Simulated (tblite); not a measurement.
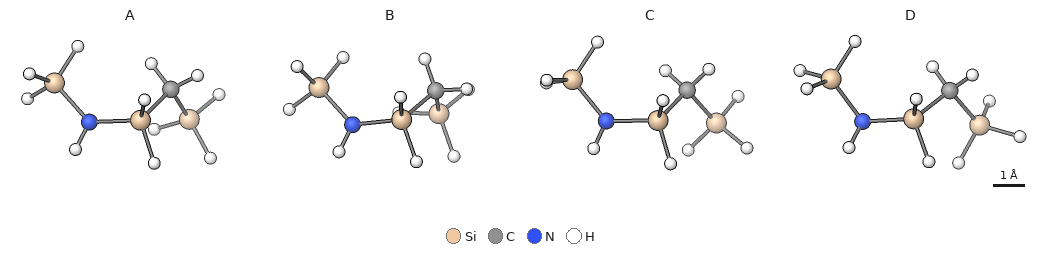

4 geometries from one relaxation of CH11NSi3, in shuffled order. A ball-and-stick model, seen from a free direction.

Computed with GFN2-xTB geometry optimisation, gas phase (tblite). 

Put them in the order of the run, from the start to the converged end.

Answer. D, C, A, B. They are steps 0, 64, 105, 149, at +54.6 kJ/mol, +7.35 kJ/mol, +4.93 kJ/mol relative to the last. After 149 geometry steps the energy has fallen by 54.6 kJ/mol. The largest move after the best rigid fit is that of an H atom, 2.13 Å. By element the largest moves are H 2.13 Å, Si 0.78 Å, N 0.61 Å, C 0.52 Å. Some distances before and after: H–N 1.067 → 1.007 Å, N–Si 1.783 → 1.730 Å, C–Si 1.847 → 1.897 Å, N–Si 1.762 → 1.735 Å. Among the angles between lasting bonds that change: Si–N–Si 114.0° → 130.0°, Si–N–H 104.6° → 114.0°, Si–N–H 105.9° → 113.9°. Among other motions, groups turn about C–Si by about 40°, C–Si by about 35°.

The GFN2-xTB geometry optimisation behind this (16 atoms in its input) took 1.1 s of wall time on one thread of Arm Neoverse V1, with a peak memory of 0.18 GiB. The host was shared with other jobs.
